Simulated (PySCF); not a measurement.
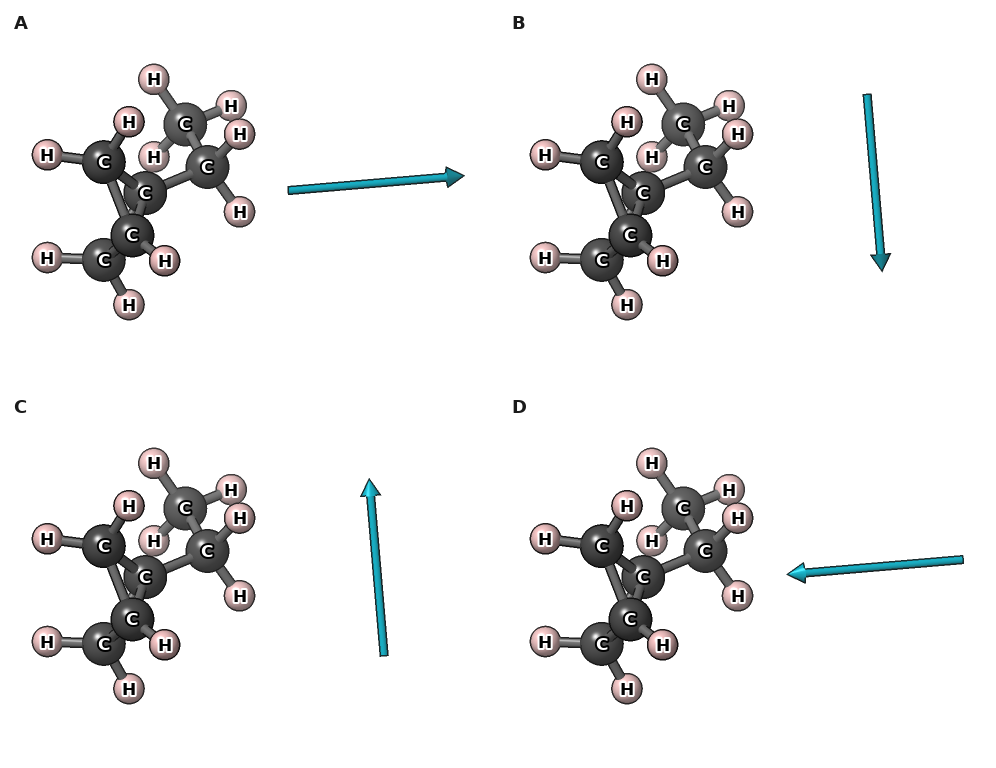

The same molecule four times, each with an arrow. Computed geometry: GFN2-xTB optimisation. No frequency run is at hand to confirm it as a minimum. Properties computed with CAM-B3LYP/def2-SVPD, gas phase (PySCF 2.14.0).

Which arrow points along the dipole moment, from the negative to the positive end?

Answer. A. The dipole moment is 0.73 D.

The TDDFT CAM-B3LYP/def2-SVPD run behind this (16 atoms in its input) needed 48 s of wall time on one thread (processor not recorded).
